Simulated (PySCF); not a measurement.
## Run report: MoOBr, frequency calculation

MoOBr, multiplicity 2, computed with UKS-based PBE0, Mo def2-TZVP with ECP28, O def2-TZVP, Br def2-TZVP; non-relativistic Hamiltonian with a scalar-relativistic core potential; density fitting (PySCF 2.14.0).

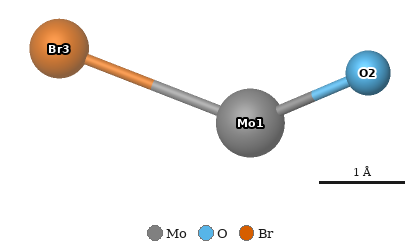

*The structure as given in the input (ball-and-stick view, seen at a tilt; atoms are numbered from 1 in the order of the input). Sticks mark near contacts.*

Bond lengths as drawn: Br–Mo 2.44 Å and Mo–O 1.65 Å.

The input
```python
from pyscf import gto, scf, dft
mol = gto.M(atom='''
Mo    -0.039995    -0.315739    -0.849072
O      0.068767     0.542878    -2.256596
Br     0.035832     0.282872     1.512010''',
    basis={'Mo': 'def2-TZVP', 'O': 'def2-TZVP', 'Br': 'def2-TZVP'},
    ecp={'Mo': 'def2-TZVP'},
    charge=0, spin=1)
mf = dft.UKS(mol, xc='PBE0')
mf.grids.atom_grid = (75, 302)
aux = {'Mo': 'def2-universal-JKFIT', 'O': 'def2-universal-JKFIT', 'Br': 'def2-universal-JKFIT'}
mf = mf.density_fit(auxbasis=aux)
mf.conv_tol = 1e-09
mf.diis_space = 10
mf.max_cycle = 60
mf.verbose = 4
mf.kernel()
```

The script is an equivalent of the set-up of the self-consistent field. The run itself was carried out by a driver, which started from the orbitals of the step before it where there was one and computed the further properties.

Run on 4 threads of Arm Neoverse V1, 24 GiB of memory available, shared host.

Command:
```bash
OMP_NUM_THREADS=4 python axn.py task.json out
```

Output
```
init E= -2717.25541937661
  alpha nocc = 29  HOMO = -0.245730896079502  LUMO = -0.0922016462765395
  beta  nocc = 28  HOMO = -0.230353742083722  LUMO = -0.112068919928905
  HOMO = -0.230353742084  LUMO = -0.112068919929  gap/eV = 3.21869
cycle= 1 E= -2717.25541937666  delta_E= -4.73e-11  |g|= 2.06e-06  |ddm|= 1.12e-05
  alpha nocc = 29  HOMO = -0.245731247922107  LUMO = -0.0922017473520584
  beta  nocc = 28  HOMO = -0.23035359693786  LUMO = -0.112068889199738
  HOMO = -0.230353596938  LUMO = -0.1120688892  gap/eV = 3.21869
Extra cycle  E= -2717.25541937669  delta_E= -2.46e-11  |g|= 2e-06  |ddm|= 1.06e-05
converged SCF energy = -2717.25541937669  <S^2> = 1.5904303  2S+1 = 2.7132492
```

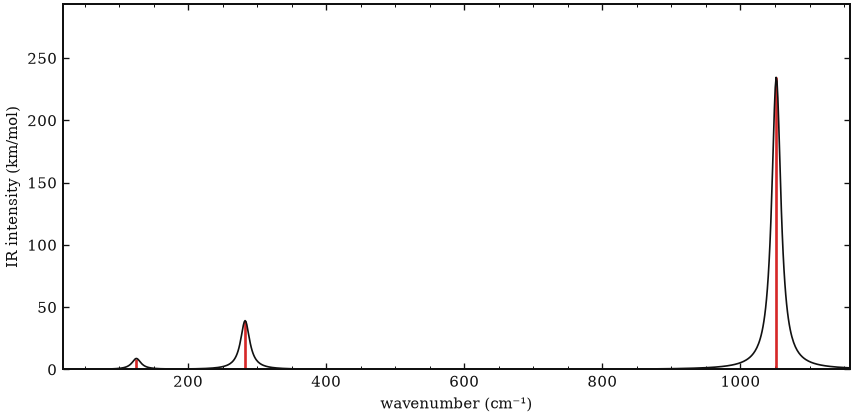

*Harmonic infrared spectrum, unscaled: sticks (degenerate modes added up, dark ones marked on the axis) with a Lorentzian envelope of 16 cm⁻¹ full width, scaled to the tallest stick.*

3 modes from 125 to 1052 cm⁻¹, none imaginary. The strongest line is at 1052 cm⁻¹ (235 km/mol). All modes, in cm⁻¹ (km/mol): 125 (8.7), 283 (39), 1052 (235).

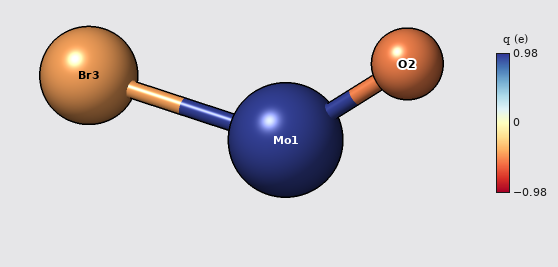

*Mulliken charges, as the colour of each atom (ball-and-stick view, seen at a tilt; atoms are numbered from 1 in the order of the input).*

By element: Mo +0.94, O −0.52 and Br −0.42 e.

Key numbers

```csv
quantity,value
outcome,converged
total energy,−2717.255419 hartree
⟨S²⟩,1.590
zero-point energy,0.003325 hartree
dipole moment,2.33 D
"wavenumbers, lowest and highest",125 and 1052 cm⁻¹
wall time,82 s (CPU time 4.5 min)
peak memory,1.1 GiB
```

Notes

Checks after the run noted: spin contamination. ⟨S²⟩ is 1.59 against 0.75 for a pure state: the solution is spin-contaminated.
